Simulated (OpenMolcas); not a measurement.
# HF (hydrogen fluoride): levels of theory compared

Aim: a comparison of 6 runs (B2PLYP/3-21G, B3LYP/3-21G, M06-2X/3-21G, PBE0/3-21G, UPBE/3-21G, CCSD(T)/3-21G) of HF (hydrogen fluoride). 

The calculation is run with OpenMolcas 26.06.

1 further run of the same task is left out (set aside as unsound or not needed).

### 1 Starting point

The species is HF (2 atoms), meant as a singlet with charge 0. As SMILES, `F`. The F1–H2 distance was set to 2.300 Å, away from the relaxed value.

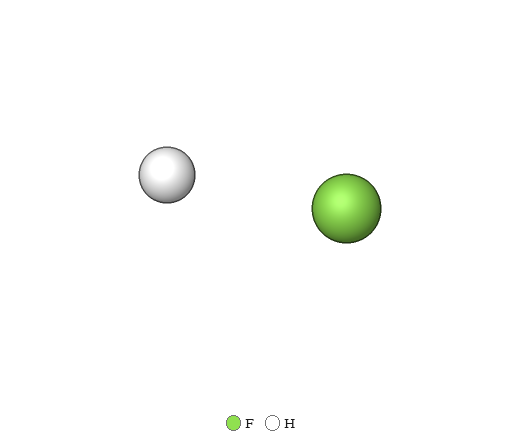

Viewed from a chosen angle; fluorine green, hydrogen white.

### 2 A single-point energy at B2PLYP/3-21G (run 1)

Input file job.input:

```
* FH Kohn-Sham DFT

&GATEWAY
 BasLib = $CurrDir
 BasisSet
 F.3-21G....
 F1 -1.559998 0.578399 -0.785599 angstrom
 End of Basis
 BasisSet
 H.3-21G....
 H2 0.390000 -0.144600 0.196400 angstrom
 End of Basis

&SEWARD
 GridInput
 Grid=UltraFine
 End of Grid

&SCF
 KSDFT = B2PLYP_SCF
 Thresholds = 1e-10 1e-07 1e-07 1e-05
 PrOrbitals = 1 1

&MBPT2
 Frozen = 1
```

The basis set 3-21G is read from a file made from the Basis Set Exchange's data (not shown).

The run is started by

```
$ export MOLCAS_MEM=1860
$ pymolcas job.input > job.log
```

The program printed:

```text
--- Start Module: gateway ---
[...]
--- Stop Module: gateway /rc=_RC_ALL_IS_WELL_ ---
[...]
      Basis functions           11
[...]
--- Start Module: scf ---
[...]
       Convergence after  13 Iterations
[...]
::    Total KS-DFT energy                             -99.4799119043
[...]
      Total spin, S                                     0.0000000000
[...]
      Total electronic charge=   10.000000
      Total            charge=   -0.000000
[...]
      Dipole Moment (debye):
      Origin of the operator (angstrom)=   -1.4618    0.5420   -0.7361
                   X=  2.0545E+00               Y= -7.6173E-01               Z=  1.0346E+00           Total=  2.4231E+00
      Quadrupole Moment (debye*angstrom):
[...]
--- Stop Module: scf /rc=_RC_ALL_IS_WELL_ ---
[...]
--- Start Module: mbpt2 ---
[...]
 ###    WARNING: MP2 implementation intended for RHF references only         ###
 ###############################################################################
MBPT2 WARNING: Reference function according to RunFile:KS-DFT
I'll assume you know what you're doing and continue
WARNING!
Default frozen orbitals as non valence orbitals is overwritten by user input.
Default values:   1
[...]
       Reference weight ( Cref**2 )         =        0.68660
::    Total MBPT2 energy                              -99.7895988064
[...]
      Total MBPT2 calculations                           0.03      0.03
--- Stop Module: mbpt2 /rc=_RC_ALL_IS_WELL_ ---
[...]
```

Run time: 2.9 s. Hardware: 1 thread of Arm Neoverse V1, shared host; peak memory 0.37 GiB.

### 3 The energy at B3LYP/3-21G (run 2)

Input file job.input:

```
* FH Kohn-Sham DFT
&GATEWAY
BasLib
$CurrDir
BasisSet
F.3-21G....
F1 -1.559998 0.578399 -0.785599 angstrom
End of Basis
BasisSet
H.3-21G....
H2 0.390000 -0.144600 0.196400 angstrom
End of Basis
&SEWARD
GridInput
Grid=UltraFine
End of Grid
&SCF
KSDFT
B3LYP
Thresholds
1e-10 1e-07 1e-07 1e-05
PrOrbitals
1 1
```

The basis set 3-21G is read from a file made from the Basis Set Exchange's data (not shown).

The run is started by

```
$ export MOLCAS_MEM=1860
$ pymolcas job.input > job.log
```

The program printed:

```text
--- Start Module: gateway ---
[...]
--- Stop Module: gateway /rc=_RC_ALL_IS_WELL_ ---
--- Start Module: seward ---
[...]
      Basis functions           11
--- Stop Module: seward /rc=_RC_ALL_IS_WELL_ ---
--- Start Module: scf ---
[...]
       Convergence after  15 Iterations
[...]
::    Total KS-DFT energy                             -99.6449810099
[...]
      Total spin, S                                     0.0000000000
[...]
      Total electronic charge=   10.000000
      Total            charge=   -0.000000
[...]
      Dipole Moment (debye):
      Origin of the operator (angstrom)=   -1.4618    0.5420   -0.7361
                   X=  1.7805E+00               Y= -6.6016E-01               Z=  8.9665E-01           Total=  2.1000E+00
      Quadrupole Moment (debye*angstrom):
[...]
--- Stop Module: scf /rc=_RC_ALL_IS_WELL_ ---
[...]
```

Run time: 3.3 s. Hardware: 1 thread of Arm Neoverse V1, shared host; peak memory 0.37 GiB.

### 4 A single-point energy at M06-2X/3-21G (run 3)

Input file job.inp:

```
* FH Kohn-Sham DFT
&gateway
baslib=$CurrDir
basisset
F.3-21G....
F1 -1.559998 0.578399 -0.785599 angstrom
End of Basis
basisset
H.3-21G....
H2 0.390000 -0.144600 0.196400 angstrom
End of Basis
&seward
gridinput
Grid=UltraFine
End of Grid
&scf
ksdft=M062X
thresholds=1e-10 1e-07 1e-07 1e-05
prorbitals=1 1
```

The basis set 3-21G is read from a file made from the Basis Set Exchange's data (not shown).

The run is started by

```
$ export MOLCAS_MEM=1860
$ pymolcas job.inp > job.log
```

The program printed:

```text
--- Start Module: gateway ---
[...]
--- Stop Module: gateway /rc=_RC_ALL_IS_WELL_ ---
--- Start Module: seward ---
[...]
      Basis functions           11
--- Stop Module: seward /rc=_RC_ALL_IS_WELL_ ---
--- Start Module: scf ---
[...]
       Convergence after  12 Iterations
[...]
::    Total KS-DFT energy                             -99.5769768526
[...]
      Total spin, S                                     0.0000000000
[...]
      Total electronic charge=   10.000000
      Total            charge=   -0.000000
[...]
      Dipole Moment (debye):
      Origin of the operator (angstrom)=   -1.4618    0.5420   -0.7361
                   X=  2.2194E+00               Y= -8.2287E-01               Z=  1.1176E+00           Total=  2.6176E+00
      Quadrupole Moment (debye*angstrom):
[...]
--- Stop Module: scf /rc=_RC_ALL_IS_WELL_ ---
[...]
```

Run time: 3 s. Hardware: 1 thread of Arm Neoverse V1, shared host; peak memory 0.37 GiB.

Runs 4 to 5 aren't shown in full; the table further down has their settings and results.

### 5 A single-point energy at CCSD(T)/3-21G (run 6)

Input file job.input:

```
* FH CCSD(T)

&GATEWAY
  BasLib
  $CurrDir
  BasisSet
  F.3-21G....
  F1 -1.559998 0.578399 -0.785599 angstrom
  End of Basis
  BasisSet
  H.3-21G....
  H2 0.390000 -0.144600 0.196400 angstrom
  End of Basis

&SEWARD

&SCF
  Thresholds
  1e-10 1e-07 1e-07 1e-05
  PrOrbitals
  1 1

&RASSCF
  FileOrb
  $Project.ScfOrb
  Spin
  1
  Nactel
  0 0 0
  Inactive
  5
  Ras2
  0
  OutOrbitals
  Canonical
  OrbListing
  Nothing

&MOTRA
  JobIph
  Frozen
  1

&CCSDT
  CCT
  Triples
  2
  Iterations
  80
  Accuracy
  1e-08
  Extrapolation
  5 4
```

The basis set 3-21G is read from a file made from the Basis Set Exchange's data (not shown).

The run is started by

```
$ export MOLCAS_MEM=1860
$ pymolcas job.input > job.log
```

The program printed:

```text
--- Start Module: gateway ---
[...]
--- Stop Module: gateway /rc=_RC_ALL_IS_WELL_ ---
[...]
      Basis functions           11
[...]
       Convergence after  11 Iterations
[...]
::    Total SCF energy                                -99.1642789963
[...]
      Total spin, S                                     0.0000000000
[...]
      Number of active orbitals                  0
[...]
      Spin quantum number                      0.0
[...]
      Active orbitals                            0
[...]
      Number of CSFs                             1
[...]
      Number of root(s) required                 1
[...]
      Convergence after  4 iterations
[...]
      Natural orbitals and occupation numbers for root  1
      ************************************************************************************************************************
      *                                                    Final results                                                     *
      ************************************************************************************************************************
[...]
::    RASSCF root number  1 Total energy:    -99.16427900
[...]
      Total electronic charge=   10.000000
      Total            charge=   -0.000000
[...]
      Dipole Moment (debye):
      Origin of the operator (angstrom)=   -1.4618    0.5420   -0.7361
                   X=  2.5530E+00               Y= -9.4657E-01               Z=  1.2857E+00           Total=  3.0111E+00
      Quadrupole Moment (debye*angstrom):
[...]
--- Start Module: motra ---
[...]
      *** WARNING: Default frozen orbitals is overwritten by user input.
      *** Default values:   1
[...]
--- Stop Module: motra /rc=_RC_ALL_IS_WELL_ ---
--- Start Module: ccsdt ---
[...]
      Convergence after                    14  Iterations
      Total energy (diff) :     -99.42350497      -0.00000000
[...]
 METHOD                       : CCSD+T(CCSD)+<T3(1)WT1> = CCSD(T)
[...]
       CCSD     =       -99.4235049723261
[...]
--- Stop Module: ccsdt /rc=_RC_ALL_IS_WELL_ ---
[...]
```

Run time: 2.2 s. Hardware: 1 thread of Arm Neoverse V1, shared host; peak memory 0.37 GiB.

### 6 All runs side by side

```csv
run,level,frozen core orbitals,scramble,energy (Eh),dipole moment (D) of the reference,HOMO energy (eV),LUMO energy (eV),wall time
1,B2PLYP/3-21G,1,–,-99.563527,2.42,-10.02,-4.70,2.9 s
2,B3LYP/3-21G,–,–,-99.644981,2.10,-8.69,-6.08,3.3 s
3,M06-2X/3-21G,–,–,-99.576977,2.62,-10.20,-4.90,3 s
4,PBE0/3-21G,–,–,-99.541178,2.27,-9.04,-5.86,2.9 s
5,UPBE/3-21G,–,0.25,-99.587713,1.30,-6.75,-5.98,4.8 s
6,CCSD(T)/3-21G,1,–,-99.437546,3.01,-11.31,-2.73,2.2 s
```

### 7 Outcome

| quantity | value |
| --- | --- |
| run 6: total energy | -99.43755 Eh |
| run 6: dipole moment (mean-field density) | 3.01 D |
| run 6: HOMO energy (Hartree–Fock orbitals) | -11.31 eV |
| run 6: LUMO energy (Hartree–Fock orbitals) | -2.73 eV |
| run 6: HOMO–LUMO gap (Hartree–Fock orbitals) | 8.58 eV |
| run 6: correlation energy (1 core orbital frozen) | -273.3 mEh |
| run 6: (T) correction | -14.04 mEh |

Over runs 1, 2, 3, 4, 5 the dipole moment (its size) runs from 1.30 D (UPBE/3-21G) to 2.62 D (M06-2X/3-21G). Over runs 1, 2, 3, 4, 5 the HOMO–LUMO gap runs from 0.76 eV (UPBE/3-21G) to 5.33 eV (B2PLYP/3-21G). A double hybrid's value is that of its SCF part. For B2PLYP the log adds the whole second-order term; the table takes 0.27 of it, as the functional is defined. Totals of different functionals can't be ranked against each other. In runs 1, 2, 3, 4, 6 a closed-shell determinant meets a far-stretched bond, which it describes badly. Spin contamination of the reference: run 5 ⟨S²⟩ = 0.78. Where it is this large, the reference is a mixture of spin states, and values that rest on it are in doubt. All runs together took 19 s, the longest 4.8 s.
